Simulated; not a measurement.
**Simulated STM of Be(0001)-c(4x2)-Gd, bridge site**

What would an STM show on Be(0001)-c(4x2)-Gd, bridge site at several biases?

Program: an electronic-structure code. Level of theory: plane-wave DFT, PBE, built-in PAW, in the first sound run; inputs show where later runs differ. Results are calculated unless marked as measured.

### 1. Set-up

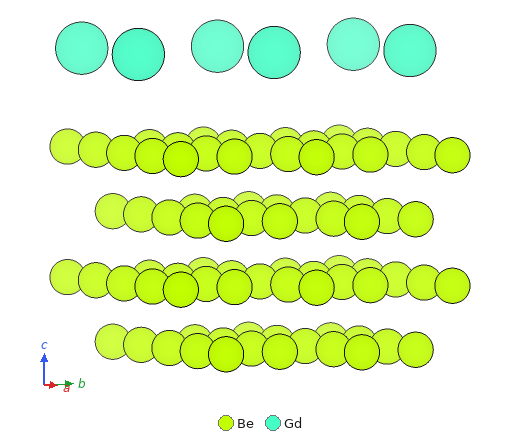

The starting structure, seen from the side, with the c axis up (beryllium green, gadolinium teal). 2×2×1 cells are drawn. Some periodic images of atoms are drawn too.

The cell holds 17 atoms: 16 Be and 1 Gd. Its edges and angles: a = 4.580 Å, b = 3.966 Å, c = 25.132 Å, α = 90.0°, β = 90.0°, γ = 90.0°. Vacuum lies along c.

### 2. Relaxing the slab

The structure is relaxed first, because levels and dipoles at a surface follow the positions of the outer atoms.

Input file input.yaml:

```yaml
crystal:
  lattice:
    - [4.58, 0.0, 0.0]
    - [0.0, 3.9663963493, 0.0]
    - [0.0, 0.0, 25.131541324]
  atoms:
    - { symbol: Be, position: [0.0, 0.33333333, 0.3382204016] }
    - { symbol: Be, position: [0.25, 0.83333333, 0.3382204016] }
    - { symbol: Be, position: [0.5, 0.33333333, 0.3382204016] }
    - { symbol: Be, position: [0.75, 0.83333333, 0.3382204016] }
    - { symbol: Be, position: [0.0, 0.0, 0.4096133567] }
    - { symbol: Be, position: [0.25, 0.5, 0.4096133567] }
    - { symbol: Be, position: [0.5, 0.0, 0.4096133567] }
    - { symbol: Be, position: [0.75, 0.5, 0.4096133567] }
    - { symbol: Be, position: [0.0, 0.33333333, 0.4810063117] }
    - { symbol: Be, position: [0.25, 0.83333333, 0.4810063117] }
    - { symbol: Be, position: [0.5, 0.33333333, 0.4810063117] }
    - { symbol: Be, position: [0.75, 0.83333333, 0.4810063117] }
    - { symbol: Be, position: [0.0, 0.0, 0.5523992668] }
    - { symbol: Be, position: [0.25, 0.5, 0.5523992668] }
    - { symbol: Be, position: [0.5, 0.0, 0.5523992668] }
    - { symbol: Be, position: [0.75, 0.5, 0.5523992668] }
    - { symbol: Gd, position: [0.25, 0.0, 0.6617795984], spin: 7.0 }
magnetization:
  spin_polarized: true
kpoints:
  mp_grid: { grid: [6, 7, 1] }
hamiltonian:
  xc: pbe
scf:
  occupations: { method: fermi_dirac, width: 0.1 }
  convergence: { dr2_threshold: 1.0e-08 }
efield:
  axis: 3
  dipole_correction: true
  ramp_position: 0.97
  ramp_width: 0.06
relax:
  f_tol: 0.015
  max_steps: 90
  constraints: [{ sites: [0, 1, 2, 3, 4, 5, 6, 7] }]
output:
  write_potential: true
  write_density: true
  volumetric_format: npy
```

Command:

```console
> dft run input.yaml --threads 4 --pin off --max-ram 6144MiB --backend cpu --events-out ev --progress --plain --runs-dir out
```

Numbers of over 12 decimals in the logs are rounded to 6 here.

What it wrote:

```text
Engine: dft, aarch64-unknown-linux-gnu
Pseudopotentials: kind: paw
Pseudopotential: Be, paw, valence charge 2, recommended cutoff 420 eV (normal), Be.paw
Pseudopotential: Gd, paw, valence charge 18, recommended cutoff 420 eV (normal), Gd.paw
Functional definition: PBE
  parameter kappa = 0.804
  parameter beta = 0.066725
  exchange = pbe_x(kappa = kappa, mu = beta*pi^2/3)
  correlation = pbe_c(beta = beta)
Crystal: 17 atoms, lattice volume = 456.542 Å³
Basis set: ecut = 420 eV, 8981 PW (Γ), exchange–correlation on 64×54×360 points (8 copies of the dense FFT grid, shifted against one another)
Bands: 46, of which v1, the nominal top of the filled ones, is band 25 counted from 1 (24 counted from 0)
Symmetry: 2 space group operations
k-points: 16 of 42 (time reversal used)
Non-local potential: Be, projectors of the file, l = 0: 2, l = 1: 2, l = 2: 1
Non-local potential: Gd, projectors of the file, l = 0: 3, l = 1: 2, l = 2: 2, l = 3: 3
PAW form: soft (Blöchl's): semilocal exchange-correlation on the pseudo side does not see the compensation charge
PAW one-centre angular grid: Be, 110 points (default); XC on 64 Gauss nodes
PAW one-centre angular grid: Gd, 590 points (default); XC on 64 Gauss nodes
Initial density: superposition of atomic densities (neutral atoms: chi_scale 0, normalization atom)
Starting moments: Σ|m| = 7 μB on 1 of 17 sites
Initial wavefunctions: pseudopotential atomic-orbital guess
Functional: x = pbe(κ = 0.804, μ = 0.219515), c = pbe(β = 0.066725)
SCF iter   1: F=—  HF=-10822.161996 eV  |F-HF|=—  |Δ(HF+E_count)|=         —  Δρ=1.79e-2 (↑1.30e-2 ↓1.79e-2)  dr2=1.08e2  dr2_m=2.74e-1  M=6.916 μB ∫|m|=6.933 μB  β_m=1.00  ethr=3.10e-3  p=0.000 e·Å  D=5.53e-9 V/Å  ΔV_dip=-0.00 eV  dr2_dipole=3.52e1  V_vac-E_F(+/−)=7.84/7.84 eV  ⟨swp⟩=15.9  Hψ=14185  notcnv=0  defer=27
Mixer restart at iter 1: flushing history
efield: sawtooth ramp at fractional position 0.9700 (set: `efield.ramp_position`, or a place that a band, a saddle search or an elastic batch's reference lends), width 0.0600; the density the first Hamiltonian is built on has a dipole p = 0.000 e·Å; the dipole correction subtracts the counter field D = 5.53e-9 V/Å, which shifts the + side's vacuum level by -0.00 eV against the − side's; the planar-averaged density in the ramp window peaks in size at 8.2e-8 e/Å³
preconditioner: auto → LDOS  [metal: Δε(μ)=0.071 eV  Ē_g=7.876 eV  σ=0.100 eV  W_gap=0.17  n_scr=54 (ndim 8)  ℏωp=11.3 eV  f_vac=0.482  D(μ)=2.98/eV (n_scr^D=8)]
spin=Collinear: LDOS preconditioning applied to the charge; magnetization (m = ρ↑ − ρ↓) channel mixes plain (no charge-response kernel on spin).
SCF iter   2: F=—  HF=-10813.617204 eV  |F-HF|=—  |Δ(HF+E_count)|=    8.54e0  Δρ=1.98e-2 (↑1.98e-2 ↓6.26e-3)  dr2=9.81e0  dr2_m=3.02e-1  M=6.813 μB ∫|m|=6.887 μB  β_m=0.26  ethr=3.10e-3  p=0.635 e·Å  D=2.52e-1 V/Å  ΔV_dip=-6.33 eV  dr2_dipole=5.76e0  V_vac-E_F(+/−)=1.47/7.80 eV  ⟨swp⟩=12.6  Hψ=8577  notcnv=0  defer=161
density mixer auto → msr1: a metal under ldos (density of states about μ 1.76 of a free-electron gas's, 54 screened modes)
SCF iter   3: F=—  HF=-10812.959907 eV  |F-HF|=—  |Δ(HF+E_count)|=   6.57e-1  Δρ=9.33e-3 (↑9.33e-3 ↓4.65e-3)  dr2=9.11e0  dr2_m=5.72e-2  M=6.781 μB ∫|m|=6.836 μB  β_m=0.43  ethr=3.10e-3  p=0.410 e·Å  D=1.62e-1 V/Å  ΔV_dip=-4.08 eV  dr2_dipole=1.28e0  V_vac-E_F(+/−)=2.97/7.05 eV  ⟨swp⟩=7.3  Hψ=4466  notcnv=0  defer=140
SCF iter   4: F=—  HF=-10812.858450 eV  |F-HF|=—  |Δ(HF+E_count)|=   1.01e-1  Δρ=6.56e-3 (↑6.56e-3 ↓3.47e-3)  dr2=1.61e1  dr2_m=3.28e-2  M=6.988 μB ∫|m|=7.124 μB  β_m=0.44  ethr=3.10e-3  p=0.489 e·Å  D=1.94e-1 V/Å  ΔV_dip=-4.88 eV  dr2_dipole=1.21e1  V_vac-E_F(+/−)=1.60/6.47 eV  ⟨swp⟩=8.2  Hψ=3926  notcnv=0  defer=132  recentre
SCF iter   5: F=—  HF=-10812.521001 eV  |F-HF|=—  |Δ(HF+E_count)|=   3.37e-1  Δρ=4.61e-3 (↑4.61e-3 ↓2.65e-3)  dr2=9.71e-1  dr2_m=7.14e-3  M=6.898 μB ∫|m|=6.996 μB  β_m=0.59  ethr=3.10e-3  p=0.370 e·Å  D=1.47e-1 V/Å  ΔV_dip=-3.69 eV  dr2_dipole=2.48e-2  V_vac-E_F(+/−)=2.60/6.29 eV  ⟨swp⟩=5.7  Hψ=2660  notcnv=0  defer=144
SCF iter   6: F=—  HF=-10812.528259 eV  |F-HF|=—  |Δ(HF+E_count)|=   7.26e-3  Δρ=1.99e-3 (↑1.99e-3 ↓1.16e-3)  dr2=1.49e0  dr2_m=2.13e-3  M=7.092 μB ∫|m|=7.240 μB  β_m=0.65  ethr=1.94e-3  p=0.321 e·Å  D=1.27e-1 V/Å  ΔV_dip=-3.19 eV  dr2_dipole=1.16e0  V_vac-E_F(+/−)=2.56/5.75 eV  ⟨swp⟩=4.1  Hψ=2937  notcnv=0  defer=139  recentre
SCF iter   7: F=—  HF=-10812.540399 eV  |F-HF|=—  |Δ(HF+E_count)|=   1.21e-2  Δρ=1.30e-3 (↑1.30e-3 ↓9.60e-4)  dr2=5.94e-1  dr2_m=6.05e-4  M=7.176 μB ∫|m|=7.344 μB  β_m=0.68  ethr=1.94e-3  p=0.299 e·Å  D=1.19e-1 V/Å  ΔV_dip=-2.98 eV  dr2_dipole=4.96e-1  V_vac-E_F(+/−)=2.69/5.67 eV  ⟨swp⟩=1.6  Hψ=1665  notcnv=0  defer=135
SCF iter   8: F=—  HF=-10812.547976 eV  |F-HF|=—  |Δ(HF+E_count)|=   7.58e-3  Δρ=1.05e-3 (↑1.05e-3 ↓6.14e-4)  dr2=5.79e-1  dr2_m=4.53e-4  M=7.332 μB ∫|m|=7.541 μB  β_m=0.55  ethr=1.19e-3  p=0.259 e·Å  D=1.03e-1 V/Å  ΔV_dip=-2.58 eV  dr2_dipole=4.02e-1  V_vac-E_F(+/−)=2.85/5.42 eV  ⟨swp⟩=4.0  Hψ=2045  notcnv=0  defer=144
SCF iter   9: F=—  HF=-10812.531580 eV  |F-HF|=—  |Δ(HF+E_count)|=   1.64e-2  Δρ=2.38e-4 (↑2.11e-4 ↓2.38e-4)  dr2=4.85e-3  dr2_m=1.40e-4  M=7.357 μB ∫|m|=7.573 μB  β_m=0.56  ethr=1.16e-3  p=0.222 e·Å  D=8.82e-2 V/Å  ΔV_dip=-2.22 eV  dr2_dipole=3.39e-3  V_vac-E_F(+/−)=3.07/5.28 eV  ⟨swp⟩=3.0  Hψ=1846  notcnv=0  defer=150
SCF iter  10: F=—  HF=-10812.532675 eV  |F-HF|=—  |Δ(HF+E_count)|=   1.10e-3  Δρ=1.50e-4 (↑1.26e-4 ↓1.50e-4)  dr2=1.26e-3  dr2_m=5.54e-5  M=7.324 μB ∫|m|=7.537 μB  β_m=0.78  ethr=9.70e-6  p=0.218 e·Å  D=8.63e-2 V/Å  ΔV_dip=-2.17 eV  dr2_dipole=8.58e-4  V_vac-E_F(+/−)=3.10/5.27 eV  ⟨swp⟩=3.2  Hψ=2520  notcnv=0  defer=142
SCF iter  11: F=—  HF=-10812.533603 eV  |F-HF|=—  |Δ(HF+E_count)|=   9.28e-4  Δρ=1.41e-4 (↑1.41e-4 ↓1.17e-4)  dr2=9.14e-4  dr2_m=5.84e-5  M=7.287 μB ∫|m|=7.499 μB  β_m=0.70  ethr=2.51e-6  p=0.214 e·Å  D=8.47e-2 V/Å  ΔV_dip=-2.13 eV  dr2_dipole=6.77e-4  V_vac-E_F(+/−)=3.16/5.29 eV  ⟨swp⟩=2.6  Hψ=2319  notcnv=0  defer=141
SCF iter  12: F=—  HF=-10812.533593 eV  |F-HF|=—  |Δ(HF+E_count)|=   1.03e-5  Δρ=1.42e-4 (↑1.42e-4 ↓6.46e-5)  dr2=2.81e-3  dr2_m=3.03e-5  M=7.302 μB ∫|m|=7.518 μB  β_m=0.65  ethr=1.83e-6  p=0.209 e·Å  D=8.29e-2 V/Å  ΔV_dip=-2.08 eV  dr2_dipole=1.44e-3  V_vac-E_F(+/−)=3.19/5.27 eV  ⟨swp⟩=2.2  Hψ=2277  notcnv=0  defer=140  recentre
[...]
SCF iter   8: F=—  HF=-10812.816221 eV  |F-HF|=—  |Δ(HF+E_count)|=   1.46e-7  Δρ=5.34e-6 (↑5.34e-6 ↓4.08e-6)  dr2=6.93e-7  dr2_m=2.10e-8  M=7.548 μB ∫|m|=7.762 μB  β_m=0.73  ethr=6.41e-9  p=0.209 e·Å  D=8.27e-2 V/Å  ΔV_dip=-2.08 eV  dr2_dipole=2.29e-8  V_vac-E_F(+/−)=3.16/5.24 eV  ⟨swp⟩=2.3  Hψ=2424  notcnv=0  defer=139
SCF iter   9: F=—  HF=-10812.816222 eV  |F-HF|=—  |Δ(HF+E_count)|=   7.20e-7  Δρ=1.95e-6 (↑1.95e-6 ↓1.60e-6)  dr2=3.84e-7  dr2_m=5.82e-9  M=7.547 μB ∫|m|=7.761 μB  β_m=0.63  ethr=1.39e-9  p=0.209 e·Å  D=8.28e-2 V/Å  ΔV_dip=-2.08 eV  dr2_dipole=1.75e-7  V_vac-E_F(+/−)=3.16/5.24 eV  ⟨swp⟩=2.5  Hψ=2527  notcnv=0  defer=139
SCF iter  10: F=—  HF=-10812.816222 eV  |F-HF|=—  |Δ(HF+E_count)|=   8.56e-9  Δρ=1.32e-6 (↑1.32e-6 ↓1.29e-6)  dr2=5.08e-8  dr2_m=5.49e-9  M=7.547 μB ∫|m|=7.760 μB  β_m=0.82  ethr=7.69e-10  p=0.209 e·Å  D=8.28e-2 V/Å  ΔV_dip=-2.08 eV  dr2_dipole=1.86e-8  V_vac-E_F(+/−)=3.15/5.24 eV  ⟨swp⟩=1.3  Hψ=1511  notcnv=0  defer=139
SCF iter  11: F=—  HF=-10812.816222 eV  |F-HF|=—  |Δ(HF+E_count)|=   5.93e-8  Δρ=1.03e-6 (↑1.03e-6 ↓8.29e-7)  dr2=1.09e-8  dr2_m=2.81e-9  M=7.547 μB ∫|m|=7.761 μB  β_m=0.87  ethr=1.02e-10  p=0.209 e·Å  D=8.28e-2 V/Å  ΔV_dip=-2.08 eV  dr2_dipole=4.91e-10  V_vac-E_F(+/−)=3.15/5.24 eV  ⟨swp⟩=2.6  Hψ=2535  notcnv=0  defer=139
SCF iter  12: F=—  HF=-10812.816222 eV  |F-HF|=—  |Δ(HF+E_count)|=   5.48e-8  Δρ=4.94e-7 (↑4.94e-7 ↓4.39e-7)  dr2=5.70e-9  dr2_m=6.72e-10  M=7.547 μB ∫|m|=7.761 μB  β_m=0.78  ethr=2.18e-11  p=0.209 e·Å  D=8.28e-2 V/Å  ΔV_dip=-2.08 eV  dr2_dipole=2.00e-9  V_vac-E_F(+/−)=3.15/5.24 eV  ⟨swp⟩=3.1  Hψ=2542  notcnv=0  defer=139
SCF iter  13: F=-10812.816222 eV  HF=-10812.816222 eV  |F-HF|=1.62e-10  |Δ(HF+E_count)|=   8.81e-9  Δρ=1.33e-7 (↑1.29e-7 ↓1.33e-7)  dr2=4.58e-10  dr2_m=5.39e-11  M=7.547 μB ∫|m|=7.761 μB  ethr=1.14e-11  p=0.209 e·Å  D=8.28e-2 V/Å  ΔV_dip=-2.08 eV  dr2_dipole=7.77e-11  V_vac-E_F(+/−)=3.15/5.24 eV  ⟨swp⟩=7.5  Hψ=9211  notcnv=0
SCF 5 converged in 13 iterations: F = -10812.816222 eV  dr2 = 4.58e-10
relax step   5: F+E_penalty+E_count = -10812.81622213 eV  Δ(F+E_penalty+E_count) = -1.030e-3 eV  max|allowed force component| = 7.734e-3 eV/Å  Δτ_max = 0.0185 Å  (13 SCF iters, accepted)
NSCF: frozen V_eff on 16 k-points
the band table was solved once a step of the walk had ended and its energy, with any forces and stress, was formed, with the checks that follow a solve (9926 applications of the Hamiltonian). They found nothing against the state; the energy, forces and stress were not computed again (output.eigenvalues in the input reference)
WARN: The output density's exchange-correlation potential varies sharply where the density is thin. Do not read a vacuum level from v_tot or v_xc, or from such a field of the output density. On a cell that repeats whose density bears no net charge and no dipole along the vacuum's axis use v_es (v_loc + v_h of the components); under efield.dipole_correction with no amplitude use v_es + v_field, which holds any externa [...]
SCF converged after 13 iterations
Magnetization: 7.5472 μB (28.7736 up, 21.2264 down)
Absolute magnetization: 7.7623 μB (∫|ρ↑−ρ↓|, with the PAW one-centre terms)
Spin contamination: 0.1306 ħ² per cell (⟨S²⟩ above its minimum at these occupations)
Per-site moments (μB) at R_I (Å): [(-0.00127744, 0.919351), (-0.00265048, 0.919351), (-0.00127744, 0.919351), (-0.00201278, 0.919351), (-0.00190888, 0.911866), (-0.00144517, 0.910137), (-0.00190888, 0.911866), (-0.00204798, 0.916913), (-0.0024061, 0.903406), (-0.00135605, 0.910137), (-0.0024061, 0.903406), (-0.00373655, 0.901622), (0.00248899, 0.901622), (-0.00288787, 0.944164), (0.00248899, 0.901622), (-0.014189, 0.946227), (6.915730, 1.129178)]
Free energy (F): -10812.816222 eV
Harris-Foulkes:  -10812.816222 eV  (|F-HF|=1.62e-10)
Internal energy: -10812.595906 eV  (E = F + TS)
E sigma→0 (E₀):  -10812.706064 eV
Entropy (-TS):   -0.220316 eV (-12.960 meV/atom)
Fermi energy:    0.421354 eV
Dipole field:    D = 0.082780 V/Å  (p = 0.208856 e·Å, saw-weighted, corrected)
Work function:   Φ+ = 3.1548 eV   Φ− = 5.2353 eV
Levels:          The Fermi level and band energies are counted from a zero that moves with the ramp; work functions are not
--- Per-component energies (eV) ---
  E_band       = -362.709874
  E_kinetic    = 707.724900
  E_local      = -21039.560064  (includes V_loc(G=0)·N_el)
  E_nonlocal   = 370.918670
  E_hartree    = 10149.922960
  E_xc         = -535.434718
  E_vxc        = -567.057122  (∫ρ·V_xc dr)
  E_paw        = -7406.940545  (= ΣΔE_a)
  E_vpaw       = -132.612330  (= ΣTr[D̂ρ^β])
  E_aug_tail   = -0.000011  (compensation charges beyond the density's cutoff)
  E_efield     = 0.008645  (sawtooth field / dipole correction)
  E_vefield    = -1.968947  (∫n·V_field dr)
  E_ewald      = 6940.764255
  E_smearing   = -0.220316  (= −TS)
  E_closure    = 0.000000  (closes the sum)
  Σ components = -10812.816222   (vs F -10812.816222, Δ=0.00e0)
--- Forces (eV/Å), atoms counted from 1 ---
  atom   1  Be    -0.02890121     0.03209951    -0.07658200
  atom   2  Be    -0.00000000    -0.00624510    -0.10070860
  atom   3  Be     0.02890121     0.03209951    -0.07658200
  atom   4  Be    -0.00000000    -0.02439584    -0.10454562
  atom   5  Be    -0.00130771     0.01473888     0.02208614
  atom   6  Be     0.00000000    -0.03538941     0.06235148
  atom   7  Be     0.00130771     0.01473888     0.02208614
  atom   8  Be     0.00000000    -0.02876253     0.25478731
  atom   9  Be    -0.00039575    -0.00023443     0.00179204
  atom  10  Be    -0.00000000    -0.00119385    -0.00300207
  atom  11  Be     0.00039575    -0.00023443     0.00179204
  atom  12  Be    -0.00000000    -0.00093224     0.00355994
  atom  13  Be    -0.00050427     0.00284459    -0.00773378
  atom  14  Be     0.00000000    -0.00150338     0.00612738
  atom  15  Be     0.00050427     0.00284459    -0.00773378
  atom  16  Be     0.00000000    -0.00161771     0.00328373
  atom  17  Gd     0.00000000     0.00114321    -0.00096069
  max |Σ_I F_I| component: 1.76e-5 eV/Å
--- Band table (eV; the first three rows and the last of 32) ---
  k-point 0 ↑: bands = [... 21 lower, -2.1313, -1.7770, -1.4468, -1.3173, -1.2810, -0.8477, 0.0680, 0.5583, ... 17 higher]
  k-point 1 ↑: bands = [... 21 lower, -1.9486, -1.8104, -1.3224, -1.2914, -0.7835, -0.6364, 0.1316, 0.1524, ... 17 higher]
  k-point 2 ↑: bands = [... 21 lower, -2.7102, -1.4208, -1.4037, -1.3802, -0.7713, -0.7557, -0.6339, -0.1896, ... 17 higher]
  k-point 15 ↓: bands = [... 21 lower, 0.7583, 0.7736, 0.8058, 0.8110, 0.8146, 0.8449, 0.8609, 1.0486, ... 17 higher]
--- Relaxed structure (5 steps of the walk, 5 accepted, 0 SCFs on fresh bases) ---
  F+E_penalty+E_count = -10812.81622213 eV   max|allowed force component| = 7.734e-3 eV/Å
  atoms:
    - { symbol: Be, position: [0.0, 0.33333333, 0.3382204016] }
    - { symbol: Be, position: [0.250000, 0.833333, 0.3382204016] }
    - { symbol: Be, position: [0.500000, 0.33333333, 0.3382204016] }
    - { symbol: Be, position: [0.75, 0.833333, 0.3382204016] }
    - { symbol: Be, position: [0.0, 0.0, 0.409613] }
    - { symbol: Be, position: [0.250000, 0.5, 0.409613] }
    - { symbol: Be, position: [0.500000, 0.0, 0.409613] }
    - { symbol: Be, position: [0.75, 0.5, 0.409613] }
    - { symbol: Be, position: [-0.000792075, 0.336405, 0.481640] }
    - { symbol: Be, position: [0.250000, 0.832157, 0.480038] }
    - { symbol: Be, position: [0.500792, 0.336405, 0.481640] }
    - { symbol: Be, position: [0.75, 0.832005, 0.480869] }
    - { symbol: Be, position: [-0.00156041, -0.00281135, 0.550400] }
    - { symbol: Be, position: [0.250000, 0.500046, 0.556472] }
    - { symbol: Be, position: [0.501560, -0.00281135, 0.550400] }
    - { symbol: Be, position: [0.75, 0.498688, 0.561776] }
    - { symbol: Gd, position: [0.250000, 0.00376728, 0.649200] }
```

Run time: 2.7 min. Hardware: 4 threads of Arm Neoverse V1, shared host; peak memory 1.2 GiB; 10 min of CPU time.

The steps of the relaxation:

```tsv
step	energy less that of the first step (eV)	largest force component (eV/Å)
1	0.0000	1.0412
2	-0.2008	0.4720
3	-0.2667	0.3608
4	-0.2812	0.1043
5	-0.2822	0.0077
```

Forces are held to the 2 operations that the run works with; a distortion that breaks them can't arise in this run.

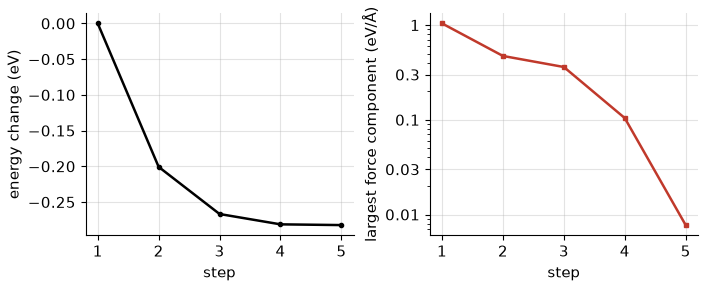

Energy and largest force along the relaxation.

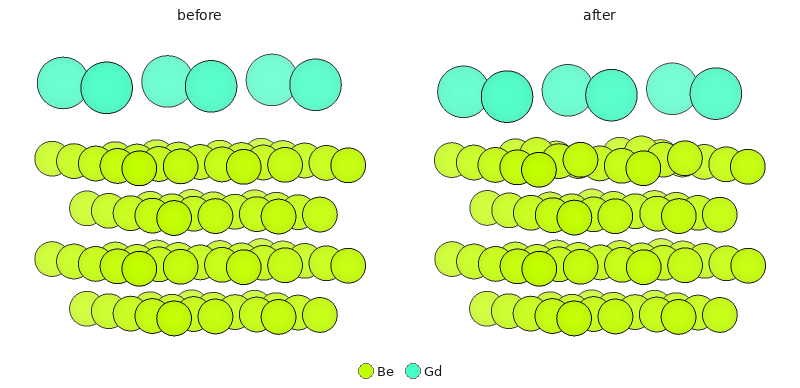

The structure before and after the relaxation, drawn at the same scale.

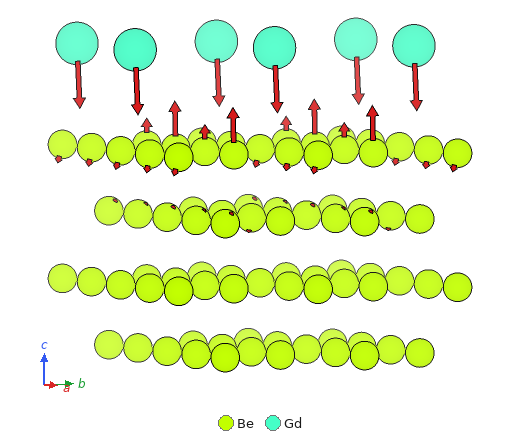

Displacements in the relaxation, exaggerated; the longest in the cell stands for 0.32 Å. 2×2×1 cells are drawn. Some periodic images of atoms are drawn too.

The atoms that moved most (Å):

```tsv
atom	dx	dy	dz	length
Gd17	0.000	0.015	-0.316	0.317
Be16	0.000	-0.005	0.236	0.236
Be14	0.000	0.000	0.102	0.102
Be15	0.007	-0.011	-0.050	0.052
Be13	-0.007	-0.011	-0.050	0.052
Be10	0.000	-0.005	-0.024	0.025
Be9	-0.004	0.012	0.016	0.020
Be11	0.004	0.012	0.016	0.020
```

Final coordinates:

```cif
data_structure
_symmetry_space_group_name_H-M 'P 1'
_symmetry_Int_Tables_number 1
_cell_length_a 4.5800
_cell_length_b 3.9664
_cell_length_c 25.1315
_cell_angle_alpha 90.000
_cell_angle_beta 90.000
_cell_angle_gamma 90.000
_cell_volume 456.54
loop_
_atom_site_label
_atom_site_type_symbol
_atom_site_fract_x
_atom_site_fract_y
_atom_site_fract_z
_atom_site_occupancy
Be1 Be 0.00000 0.33333 0.33822 1
Be2 Be 0.25000 0.83333 0.33822 1
Be3 Be 0.50000 0.33333 0.33822 1
Be4 Be 0.75000 0.83333 0.33822 1
Be5 Be 0.00000 0.00000 0.40961 1
Be6 Be 0.25000 0.50000 0.40961 1
Be7 Be 0.50000 0.00000 0.40961 1
Be8 Be 0.75000 0.50000 0.40961 1
Be9 Be 0.99921 0.33641 0.48164 1
Be10 Be 0.25000 0.83216 0.48004 1
Be11 Be 0.50079 0.33641 0.48164 1
Be12 Be 0.75000 0.83200 0.48087 1
Be13 Be 0.99844 0.99719 0.55040 1
Be14 Be 0.25000 0.50005 0.55647 1
Be15 Be 0.50156 0.99719 0.55040 1
Be16 Be 0.75000 0.49869 0.56178 1
Gd17 Gd 0.25000 0.00377 0.64920 1
```

This step gave:

| Item | Value |
| --- | --- |
| energy at zero smearing | -10812.7061 eV |
| total moment | 7.547 μB |
| work function, upper face | 3.155 eV |
| work function, lower face | 5.235 eV |
| dipole along the normal | 0.2089 e·Å |
| step between the vacuum levels | -2.080 eV |

[end of part 1 of 3]

[Logs are printed without paths, hosts, clocks, repeated set-up lines and the standing remarks that a program may print on its own settings, such as how far it seeks lower states.]

[Hosts, paths, dates, database ids (printed as entryN), source tags and the programs' standing remarks are cut or masked in the printed files.]
